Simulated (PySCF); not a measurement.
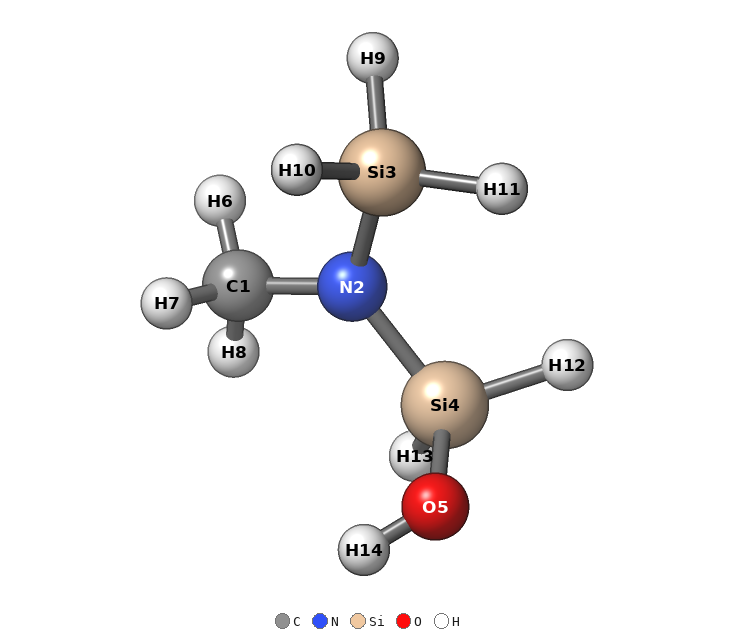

Computed geometry: PBE0-D3(BJ)/def2-SVP optimisation. No frequency run is at hand to confirm it as a minimum. Electric field gradients from the ground-state density, PBE0/6-31G (PySCF 2.14.0), non-relativistic apart from any core potentials.

Give the largest field-gradient component, the quadrupole coupling constant and the asymmetry for 14N at N2 (Q = 20.44 mb), 17O at O5 (Q = −25.6 mb), 2H at H6 (Q = 2.86 mb), 2H at H7 (Q = 2.86 mb), 2H at H8 (Q = 2.86 mb), 2H at H9 (Q = 2.86 mb).

```
atom  V_zz (a.u.)  e²qQ/h (MHz)     η
  N2       −0.864         −4.15  0.43
  O5        1.449         −8.71  0.65
  H6        0.293         0.197  0.07
  H7        0.292         0.196  0.05
  H8        0.296         0.199  0.08
  H9        0.174         0.117  0.03
```

The PBE0/6-31G NMR shielding run behind this (14 atoms in its input) took 7.1 s of wall time on one thread of Arm Neoverse V1, with a peak memory of 0.47 GiB. The host was shared with other jobs, which can slow a run.
